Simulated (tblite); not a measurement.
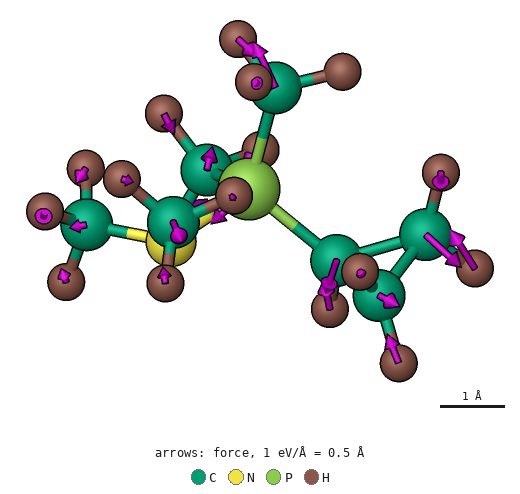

Starting geometry of C7H17NP (charge +1) with the computed forces as purple arrows. Style: ball-and-stick. Shown from a free direction.

Theory: GFN2-xTB geometry optimisation, gas phase in tblite. 

**What follows when this structure is relaxed?**

It isn't relaxed: the largest force vector, on the N atom, is 2.49 eV/Å. The final displacements have little in common with the starting forces (cosine between the two patterns 0.15). Over 170 geometry steps the energy falls by 1.006 eV. An H atom moves most after the best rigid fit: 1.26 Å. Largest moves by element: H 1.26 Å, N 0.75 Å, C 0.45 Å, P 0.21 Å. Near-neighbour distances that change, for instance: N–P 1.757 → 1.662 Å, C–H 1.131 → 1.079 Å, C–H 1.111 → 1.079 Å, C–N 1.431 → 1.460 Å. Bond angles that change, for instance: C–N–P 110.2° → 119.0°, N–P–C 107.1° → 115.1°, C–C–H 111.7° → 118.7°. Among other motions, torsion angles change about C–P by about 55°, C–P by about 25°, C–P by about 20°.

The GFN2-xTB geometry optimisation behind this (26 atoms in its input) took 1.8 s of wall time on one thread of Intel Xeon Platinum 8488C, with a peak memory of 0.18 GiB. The host was shared with other jobs, which can slow a run.
